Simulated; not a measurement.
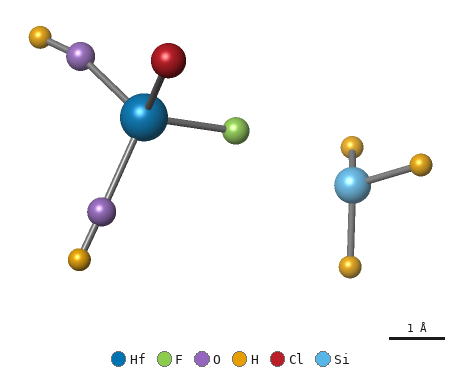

HfSiH5O2ClF (multiplicity 2), before the relaxation. The picture is a ball-and-stick view, seen at a tilt.

The run was meant to prepare an end point of a later path (reaction) calculation, from a guessed geometry; whether the relaxed structure still is that end point isn't judged here.

These are results of UKS PBE/def2-SVP, not measurements.

Input
```yaml
crystal:
  periodic: [false, false, false]
  atoms:
    - { symbol: Hf, position_ang: [-0.021214, -0.026595, -0.143381] }
    - { symbol: F, position_ang: [0.094079, 0.261865, 1.795842] }
    - { symbol: O, position_ang: [1.752675, -0.284379, -0.829307] }
    - { symbol: H, position_ang: [2.543702, -0.645193, -1.251454] }
    - { symbol: Cl, position_ang: [-1.019119, 1.875795, -1.172254] }
    - { symbol: O, position_ang: [-1.106234, -1.580115, -0.438333] }
    - { symbol: H, position_ang: [-1.58266, -2.413706, -0.553074] }
    - { symbol: Si, position_ang: [-0.004821, 0.023008, 4.582543] }
    - { symbol: H, position_ang: [-0.784285, -1.178186, 5.061007] }
    - { symbol: H, position_ang: [1.412746, -0.057711, 5.091835] }
    - { symbol: H, position_ang: [-0.655969, 1.285516, 5.088077] }
magnetization:
  spin_polarized: true
  initial_magnetization: 1
basis:
  gaussian: { orbitals: def2-SVP }
hamiltonian:
  xc: pbe
relax:
  f_tol: 0.03
  max_steps: 50
output:
  orbitals: {}
```

Run as
```bash
dft run input.yaml --threads 4 --pin off --max-ram 5120MiB --backend cpu --events-out ev --progress --plain --runs-dir out
```

### Where does the relaxation end?

Over 14 geometry steps the energy falls by 0.136 eV. The largest force component goes from 0.83 to 0.015 eV/Å. The forces were under the threshold at step 3 (counted from 0), but the run went on from there. The largest move after the best rigid fit is that of H9, 0.99 Å. Largest moves by element: H 0.99 Å, Si 0.44 Å, F 0.32 Å, O 0.21 Å, Cl 0.12 Å, Hf 0.12 Å. Among the contacts that change: Hf1–F2 1.964 → 1.933 Å, Si8–H10 1.508 → 1.503 Å. Bond angles that change, for instance: Hf1–O3–H4 164.3° → 170.9°.

Final geometry:

```xyz
11

Hf    0.0444    0.0677   -0.1379
F     0.2758    0.5185    1.7272
O     1.7751   -0.2765   -0.8920
H     2.5930   -0.5912   -1.2966
Cl   -0.9767    1.8886   -1.2835
O    -1.0864   -1.4776   -0.2550
H    -1.5543   -2.3160   -0.3546
Si   -0.2367   -0.3378    4.6751
H    -0.6155   -0.9463    6.0037
H     1.2578   -0.2956    4.5219
H    -0.8475    1.0265    4.5232
```

After the run, drawn alike:

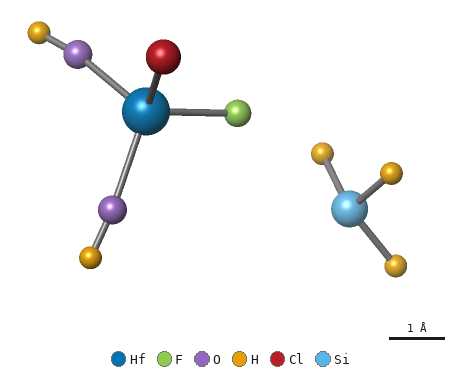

Limits of the set-up: the start holds two separate molecules, 2.8 Å apart at their closest, whose relative position is a soft coordinate and is computed without a dispersion correction.

Run time: the PBE/def2-SVP relaxation behind this (11 atoms in its input) took 34 s of wall time on 4 threads of Intel Xeon Platinum 8488C (Sapphire Rapids), with a peak memory of 0.26 GiB. The host was shared with other jobs. The program was a development build.
